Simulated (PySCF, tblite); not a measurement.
# C₃H₁₁AsSSi: geometry, infrared bands and NMR shifts

Wanted: the infrared bands and NMR shifts of C₃H₁₁AsSSi (`CS[SiH2][As](C)C`), by calculation.

The runs use tblite 0.8.0 and PySCF 2.14.0, with density-fitted response routines of our own; the level of theory stands in each step. All values are computed, except where a source is named. Atoms are numbered from 0 throughout.

**1. The starting structure**

17 atoms, charge 0, multiplicity 1; geometry from: force field or distance geometry start.

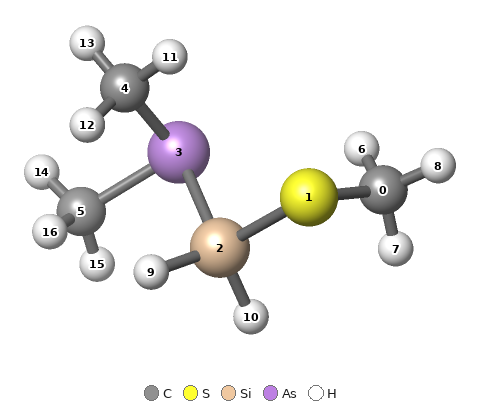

The starting geometry (carbon grey, sulfur yellow, silicon light orange, arsenic purple, hydrogen white), atoms numbered.

**2. Relaxing the molecule with GFN2-xTB**

The job: settings as JSON, then the geometry in Å.

```
{"job": {"kind": "relax", "xc": "GFN2-xTB", "basis": "xTB"}, "charge": 0, "multiplicity": 1}
C      2.980100     0.498900    -0.743800
S      2.279500     0.818800     0.902800
Si     0.745100    -0.674800     0.738800
As    -0.808600    -0.003700    -0.884100
C     -1.511500     1.463900     0.237000
C     -2.182800    -1.294600    -0.266500
H      2.214000     0.725800    -1.526400
H      3.312600    -0.548500    -0.824000
H      3.850800     1.162700    -0.899200
H      0.053600    -0.815000     2.036800
H      1.320500    -1.965800     0.352700
H     -0.773300     2.288100     0.251800
H     -1.710200     1.126300     1.277500
H     -2.452100     1.836100    -0.217800
H     -3.152600    -1.035100    -0.735100
H     -1.882600    -2.318000    -0.553000
H     -2.289500    -1.253200     0.842600
```

The run is started by

```console
$ OMP_NUM_THREADS=1 python probes_run.py task.json out
```

The driver reads the jobs from task.json and runs them one after another.

Standard output:

```text
step      E/eV     max force
  0    -527.48584    0.803
  1    -527.54688    0.451
  2    -527.57836    0.296
  3    -527.58571    0.264
  4    -527.60088    0.278
  5    -527.60775    0.269
  6    -527.62031    0.247
  7    -527.62514    0.152
  8    -527.62873    0.189
  9    -527.63154    0.219
 10    -527.63452    0.169
 11    -527.63660    0.092
 12    -527.63798    0.091
 13    -527.63924    0.109
 14    -527.64081    0.123
 15    -527.64252    0.101
 16    -527.64406    0.097
 17    -527.64535    0.094
 18    -527.64660    0.136
 19    -527.64795    0.131
 20    -527.64924    0.086
 21    -527.65018    0.064
 22    -527.65075    0.079
 23    -527.65115    0.085
 24    -527.65152    0.062
 25    -527.65185    0.059
 26    -527.65209    0.033
 27    -527.65225    0.029
 28    -527.65239    0.032
 29    -527.65256    0.049
 30    -527.65272    0.045
 31    -527.65287    0.031
 32    -527.65304    0.038
 33    -527.65330    0.055
 34    -527.65371    0.085
 35    -527.65424    0.093
 36    -527.65479    0.067
 37    -527.65523    0.066
 38    -527.65557    0.051
 39    -527.65586    0.054
 40    -527.65610    0.045
 41    -527.65628    0.037
 42    -527.65645    0.041
 43    -527.65665    0.043
 44    -527.65685    0.039
 45    -527.65699    0.027
 46    -527.65708    0.023
 47    -527.65717    0.023
 48    -527.65728    0.032
 49    -527.65743    0.037
 50    -527.65760    0.035
 51    -527.65778    0.036
 52    -527.65792    0.028
 53    -527.65803    0.024
 54    -527.65813    0.024
 55    -527.65828    0.040
 56    -527.65848    0.048
 57    -527.65869    0.037
 58    -527.65884    0.029
 59    -527.65893    0.027
 60    -527.65903    0.035
 61    -527.65918    0.047
 62    -527.65939    0.042
 63    -527.65960    0.033
 64    -527.65974    0.022
 65    -527.65985    0.036
 66    -527.65996    0.044
 67    -527.66008    0.037
 68    -527.66017    0.025
 69    -527.66024    0.021
 70    -527.66029    0.017
 71    -527.66034    0.023
 72    -527.66037    0.022
 73    -527.66040    0.014
 74    -527.66042    0.010
 75    -527.66044    0.011
 76    -527.66046    0.016
 77    -527.66050    0.021
 78    -527.66055    0.023
 79    -527.66063    0.025
 80    -527.66072    0.021
 81    -527.66078    0.019
 82    -527.66083    0.026
 83    -527.66089    0.027
 84    -527.66099    0.033
 85    -527.66110    0.026
 86    -527.66118    0.018
 87    -527.66125    0.021
 88    -527.66131    0.024
 89    -527.66138    0.028
 90    -527.66143    0.019
 91    -527.66145    0.010
```

Along the way: (not every step is listed)

```
step  energy from step 0 (eV)  largest force (eV/Å)
   0                   0.0000                0.8035
   1                  -0.0610                0.4512
   2                  -0.0925                0.2959
   3                  -0.0999                0.2643
   4                  -0.1150                0.2784
   5                  -0.1219                0.2689
   6                  -0.1345                0.2472
   7                  -0.1393                0.1517
   8                  -0.1429                0.1893
  15                  -0.1567                0.1015
  22                  -0.1649                0.0794
  29                  -0.1667                0.0488
  36                  -0.1689                0.0667
  43                  -0.1708                0.0430
  50                  -0.1718                0.0345
  57                  -0.1728                0.0366
  64                  -0.1739                0.0223
  71                  -0.1745                0.0232
  78                  -0.1747                0.0226
  85                  -0.1753                0.0260
  86                  -0.1753                0.0184
  87                  -0.1754                0.0215
  88                  -0.1755                0.0242
  89                  -0.1755                0.0279
  90                  -0.1756                0.0189
  91                  -0.1756                0.0103
```

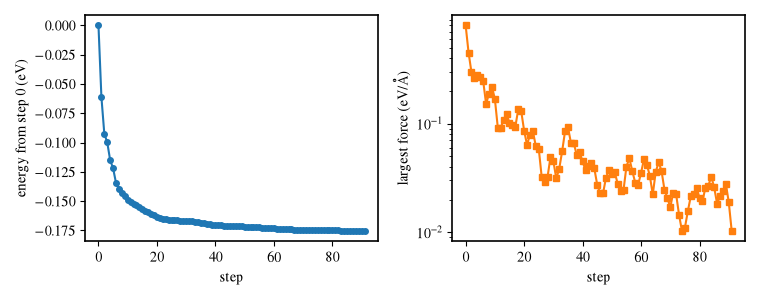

Energy and largest force along the relaxation.

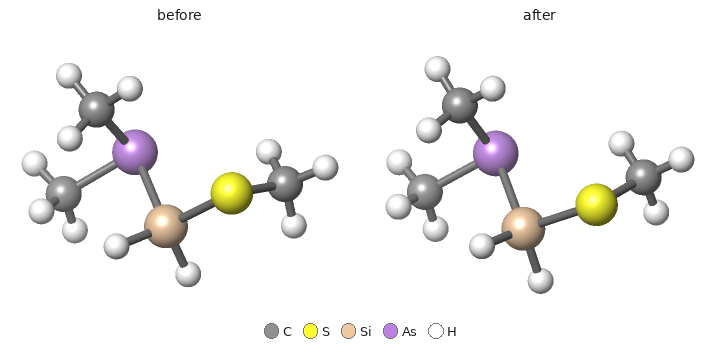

The geometry before (left) and after (right).

Distances of close pairs at the start and the end, largest changes first:

```
  bond  before (Å)  after (Å)  change (Å)
 C0–H6       1.118      1.091      -0.028
C5–H16       1.115      1.089      -0.026
C4–H12       1.112      1.089      -0.023
 C0–H8       1.106      1.085      -0.021
C4–H13       1.109      1.091      -0.018
C5–H14       1.108      1.090      -0.018
C4–H11       1.107      1.090      -0.017
 C0–H7       1.102      1.086      -0.015
```

The end geometry stands in the next job.

**3. Infrared spectrum with GFN2-xTB**

The job: settings as JSON, then the geometry in Å.

```
{"job": {"kind": "ir", "xc": "GFN2-xTB", "basis": "xTB"}, "charge": 0, "multiplicity": 1}
C      2.901293     0.555507    -0.805390
S      2.449642     0.526167     0.955858
Si     0.724008    -0.761777     0.849762
As    -0.763952    -0.047521    -0.803679
C     -1.460905     1.505286     0.201619
C     -2.179345    -1.329359    -0.311270
H      2.047363     0.880931    -1.400452
H      3.225357    -0.434872    -1.112898
H      3.718226     1.261008    -0.913477
H      0.248715    -0.713274     2.234682
H      1.241708    -2.116624     0.603860
H     -0.691367     2.271195     0.296238
H     -1.788640     1.214377     1.198874
H     -2.308165     1.940892    -0.329425
H     -3.090561    -1.112417    -0.869414
H     -1.873030    -2.345372    -0.557235
H     -2.407346    -1.282118     0.752438
```

Standard output:

```text
mode    cm-1     km/mol
  1      21.2      1.91
  2      40.0      4.89
  3      81.2      2.59
  4     118.9      0.38
  5     142.8      0.24
  6     152.7      0.14
  7     166.2      1.29
  8     168.1      0.38
  9     212.8      3.11
 10     221.8      1.24
 11     348.2      6.19
 12     401.3     29.40
 13     507.3     28.29
 14     568.6     25.97
 15     573.9     39.06
 16     585.7     14.18
 17     670.9    492.13
 18     727.8     22.22
 19     766.3      6.76
 20     776.0    270.00
 21     814.9     10.16
 22     828.1     39.34
 23     855.3     59.46
 24     946.1      0.20
 25     957.8      0.22
 26    1311.5      0.15
 27    1319.8      1.79
 28    1322.9      1.52
 29    1442.4      5.56
 30    1453.6      0.66
 31    1458.4      5.46
 32    1462.6      6.33
 33    1463.1      2.59
 34    1472.0      3.19
 35    2175.6    298.09
 36    2234.1    230.68
 37    2961.6     15.99
 38    2972.9     18.70
 39    2978.0     77.62
 40    2979.4      6.84
 41    2984.0     26.10
 42    2988.7     34.20
 43    2993.1     23.35
 44    3018.6      8.42
 45    3057.4      2.00
```

Which atoms move in the most intense modes:

| cm⁻¹ | km/mol | atoms |
| --- | --- | --- |
| 574 | 39.1 | C5 64 %, As3 17 % |
| 671 | 492.1 | H10 43 %, H9 40 %, Si2 12 % |
| 776 | 270.0 | H9 46 %, H10 43 % |
| 828 | 39.3 | H13 28 %, H14 18 %, H12 14 % |
| 855 | 59.5 | H11 20 %, H15 19 %, H12 17 %, H16 17 % |
| 2176 | 298.1 | H10 96 % |
| 2234 | 230.7 | H9 96 % |
| 2978 | 77.6 | H14 68 % |

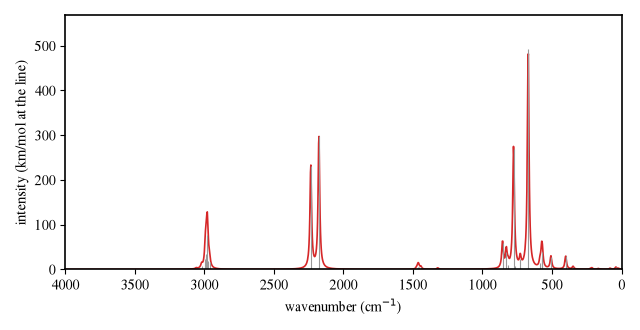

The infrared spectrum from these modes, unscaled. Lines are broadened to a width of 14 cm⁻¹ (Lorentzian).

**4. Shielding tensors: PBE0/pcSseg-1**

Settings changed since step 3:

```diff
@@ -1,2 +1,2 @@
-{"job": {"kind": "ir", "xc": "GFN2-xTB", "basis": "xTB"}, "charge": 0, "multiplicity": 1}
+{"job": {"kind": "nmr", "xc": "PBE0", "basis": "pcSseg-1"}, "charge": 0, "multiplicity": 1}
 C      2.901293     0.555507    -0.805390
```

With the program's defaults for keys left out, this is: GIAO PBE0/pcSseg-1 NMR shielding, non-relativistic, gas phase.

Standard output:

```text
coarse grid: 62792 points
cycle   1  E = -3043.5128714608  dE = -6.217e-01  |g| = 7.723e-01  |ddm| = 3.749e+00
cycle   2  E = -3043.4976890311  dE =  1.518e-02  |g| = 6.722e-01  |ddm| = 8.954e-01
cycle   3  E = -3043.5635234961  dE = -6.583e-02  |g| = 1.314e-01  |ddm| = 6.316e-01
cycle   4  E = -3043.5677718097  dE = -4.248e-03  |g| = 2.776e-02  |ddm| = 1.748e-01
cycle   5  E = -3043.5679859608  dE = -2.142e-04  |g| = 4.940e-03  |ddm| = 3.314e-02
cycle   6  E = -3043.5679913990  dE = -5.438e-06  |g| = 1.524e-03  |ddm| = 6.946e-03
final grid: 129464 points
cycle   7  E = -3043.5680457602  dE =  2.425e-07  |g| = 1.911e-03  |ddm| = 4.437e-03
cycle   8  E = -3043.5680451002  dE =  6.600e-07  |g| = 2.551e-03  |ddm| = 4.689e-03
cycle   9  E = -3043.5680467307  dE = -1.630e-06  |g| = 1.293e-04  |ddm| = 2.479e-03
cycle  10  E = -3043.5680467358  dE = -5.156e-09  |g| = 3.905e-05  |ddm| = 2.346e-04
cycle  11  E = -3043.5680467361  dE = -2.933e-10  |g| = 2.444e-06  |ddm| = 3.649e-05
converged SCF energy = -3043.5680467361

GIAO shielding tensors (ppm)
atom      isotropic    diamagn.    paramagn.     s11        s22        s33       span
  0 C      171.465     251.904     -80.439    162.001    165.491    186.903     24.902
  1 S      718.420    1058.566    -340.146    609.824    655.084    890.354    280.530
  2 Si     361.538     880.342    -518.804    289.301    362.547    432.768    143.467
  3 As    1677.535    2878.854   -1201.319   1490.673   1697.616   1844.316    353.644
  4 C      176.999     249.477     -72.478    163.137    175.816    192.044     28.908
  5 C      180.255     248.426     -68.170    163.296    184.613    192.857     29.561
  6 H       29.428      32.075      -2.648     22.002     31.058     35.224     13.222
  7 H       29.709      30.012      -0.302     24.894     26.763     37.471     12.577
  8 H       29.721      28.816       0.906     23.885     26.592     38.687     14.803
  9 H       26.967      29.857      -2.890     22.641     25.869     32.391      9.750
 10 H       26.522      29.716      -3.193     21.121     25.813     32.632     11.511
 11 H       30.440      30.669      -0.229     24.242     28.589     38.488     14.246
 12 H       30.771      30.996      -0.225     25.640     28.285     38.389     12.749
 13 H       30.506      29.673       0.833     24.989     27.073     39.455     14.466
 14 H       30.429      28.997       1.432     24.736     27.110     39.442     14.705
 15 H       30.941      29.771       1.170     25.075     27.600     40.146     15.071
 16 H       30.730      30.358       0.372     24.932     28.830     38.430     13.498
```

It took 79 s on 1 thread of Arm Neoverse N1, shared host; peak memory 1 GiB.

Shifts follow as δ = σ(reference) − σ, with reference shieldings (ppm) from runs at the same level and on the same kind of geometry: ¹H TMS 31.72, ¹³C TMS 186.9, ²⁹Si TMS 349.2, ³³S CS2 504, ⁷⁵As AsH3 1989. The references are single molecules in the gas phase. Shifts against hydride references such as AlH4− lie on their own scale. Atoms listed in one row are averaged.

| atoms | environment | σ (ppm) | δ (ppm) |
| --- | --- | --- | --- |
| C0 | methyl carbon bonded to S | 171.5 | 15.5 |
| C4, C5 | methyl carbon bonded to As | 178.6 | 8.3 |
| H9, H10 | hydrogen on a silicon bonded to As, S | 26.74 | 4.97 |
| H6, H7, H8 | hydrogen on a methyl carbon bonded to S | 29.62 | 2.10 |
| H11, H12, H13, H14, H15, H16 | hydrogen on a methyl carbon bonded to As | 30.64 | 1.08 |
| S1 | sulfur bonded to C, Si | 718 | -215 |
| Si2 | silicon bonded to As, S, 2 H | 361.5 | -12.4 |
| As3 | arsenic bonded to 2 C, Si | 1678 | 311 |

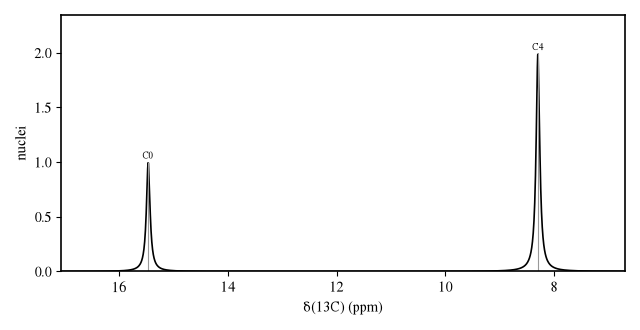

¹³C lines at the computed shifts, without couplings. Lines are broadened to a width of 0.08 ppm (Lorentzian).

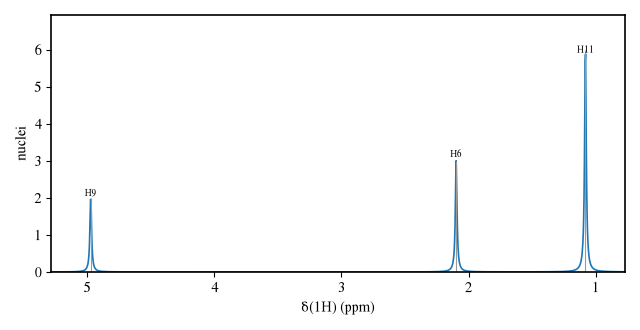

¹H lines at the computed shifts, without couplings. Lines are broadened to a width of 0.02 ppm (Lorentzian).

The run also stored atomic charges by several schemes (e):

```
 atoms  Mulliken    IAO  Hirshfeld  ESP fit
    C0     -0.41  -0.50      -0.12    -0.06
    S1     -0.31  -0.18      -0.11    -0.36
   Si2      0.52   0.45       0.23     0.51
   As3     -0.23   0.26       0.13    -0.16
C4, C5     -0.41  -0.60      -0.17    -0.16
```

Mulliken charges:

C0 -0.41; S1 -0.31; Si2 0.52; As3 -0.23; C4 -0.40; C5 -0.41; H6 0.17; H7 0.15; H8 0.16; H9 -0.05; H10 -0.04; H11 0.15; H12 0.14; H13 0.15; H14 0.15; H15 0.15; H16 0.14

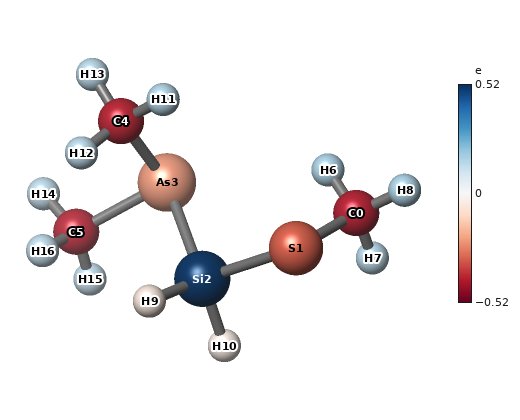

Mulliken charges, as colours on the atoms.

Mayer bond orders: C0–S1 1.00, S1–Si2 0.96, Si2–As3 0.88, As3–C4 1.02, As3–C5 1.02.

The fields below are evaluated on a grid from the run's orbitals.

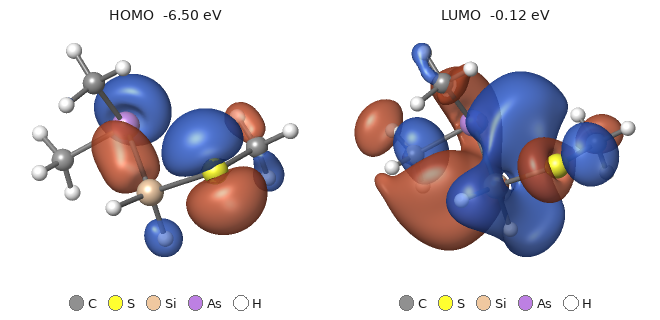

PBE0/pcSseg-1 orbitals near the gap, drawn at the value that encloses 70 % of each; the two colours are the two signs.

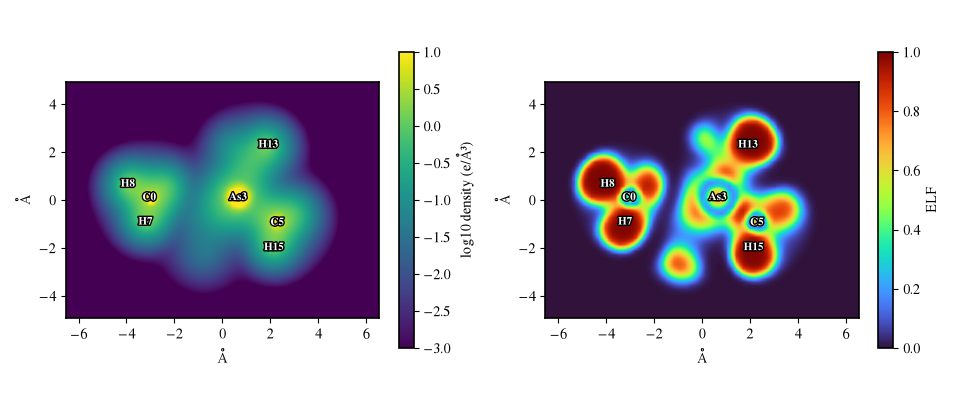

Density (left) and ELF (right) in a plane through or near 7 of the atoms.

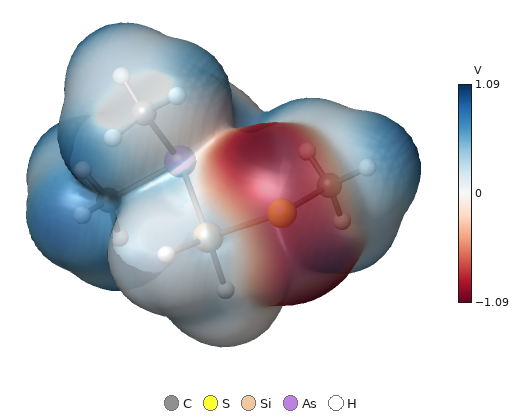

The potential that a unit positive charge feels on the 0.002 e/bohr³ surface, from -1.09 V near S1 to 0.88 V near H10.

**5. Results**

```
                                                               quantity                 value
                              strongest single infrared mode (GFN2-xTB)  671 cm⁻¹, 492 km/mol
                                           zero-point energy (GFN2-xTB)         79.6 kcal/mol
¹³C shifts against TMS (PBE0/pcSseg-1, means over atoms taken as alike)         15.5, 8.3 ppm
 ¹H shifts against TMS (PBE0/pcSseg-1, means over atoms taken as alike)  4.97, 2.10, 1.08 ppm
                                 ³³S shifts against CS2 (PBE0/pcSseg-1)              -215 ppm
                                ²⁹Si shifts against TMS (PBE0/pcSseg-1)             -12.4 ppm
                               ⁷⁵As shifts against AsH3 (PBE0/pcSseg-1)               311 ppm
                                  surface potential, least and greatest    -1.09 V and 0.88 V
```

Over 91 steps the energy fell by 0.176 eV; of the close pairs, C0–H6 changed most, 1.118 to 1.091 Å. No mode is imaginary among the 45: a minimum at this level. The strongest single mode, at 671 cm⁻¹, moves mainly H10 and H9. Unscaled tight-binding wavenumbers are off by several per cent, some by more. Its intensities can rank the bands wrongly. At PBE0/pcSseg-1: The widest tensor belongs to As3: span 354 ppm, with a paramagnetic part of -1201 ppm. Spin-orbit coupling is left out, which matters for shieldings and couplings at and beside the heavy atoms.
